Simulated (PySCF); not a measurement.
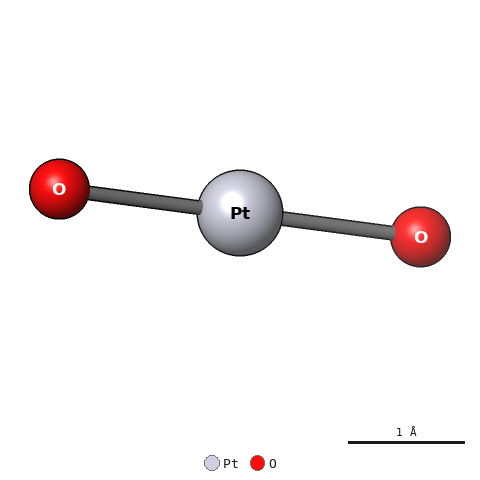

The picture shows a molecular structure as a ball-and-stick model.

The species is neutral and a spin singlet. The geometry was computed by an optimisation with PBE0/def2-TZVP with core potentials.

What does the picture show?

The molecule is PtO₂. This geometry has D∞h symmetry. All atoms lie on one line. Coordination: 1 Pt linear.

The parts below concern this one geometry. Atoms keep their numbers from picture to picture.

## Electronic properties

Method: RKS-based PBE0, Pt def2-TZVP with ECP60, O def2-TZVP; scalar-relativistic core potentials; density fitting (PySCF 2.14.0).

What does the calculation give?

- HOMO energy (Kohn–Sham orbital): −8.91 eV
- LUMO energy (Kohn–Sham orbital): −5.01 eV
- HOMO–LUMO gap: 3.90 eV
- mean static polarisability: 37.4 bohr³
- ideal-gas entropy at 298 K (rigid rotor, harmonic): 265.1 J/(mol K)
- harmonic zero-point energy: 14.0 kJ/mol

## Vibrations

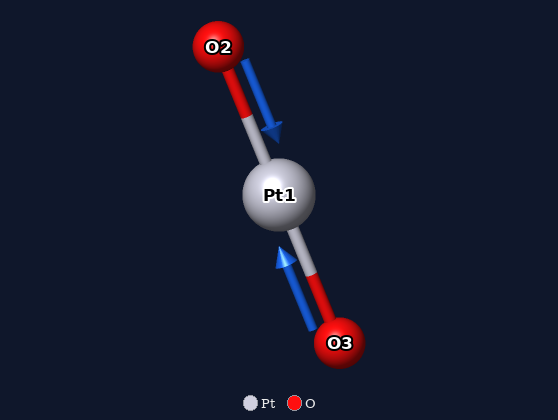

The arrows show one normal mode. Harmonic vibrations computed with RKS-based PBE0, Pt def2-TZVP with ECP60, O def2-TZVP; scalar-relativistic core potentials; density fitting (PySCF 2.14.0) at a stationary point of the same level.

What kind of motion is it?

Answer. Mostly in-phase stretching of 2 Pt–O bonds.

Estimate its harmonic wavenumber.

Answer. 1041 cm⁻¹, symmetry σg+ in D∞h, infrared intensity 0.0 km/mol; it is mode 3 of 4 counted from the lowest.

## Charges

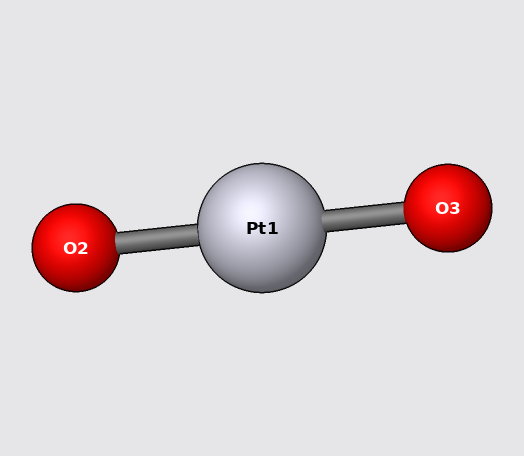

The questions are on Mulliken charges. Properties computed with RKS-based PBE0, Pt def2-TZVP with ECP60, O def2-TZVP; scalar-relativistic core potentials; density fitting (PySCF 2.14.0).

List the Mulliken charges.

```json
{"atom": "Pt1", "value (e)": "0.69"}
{"atom": "O2", "value (e)": "−0.35"}
{"atom": "O3", "value (e)": "−0.35"}
```

Mulliken values depend strongly on the basis set and can even reverse the polarity of a bond. The search tried a few shapes and spins; others may lie lower.

Run time: the PySCF run behind this (3 atoms in its input) took 7.6 s of wall time on 4 threads (processor not recorded).
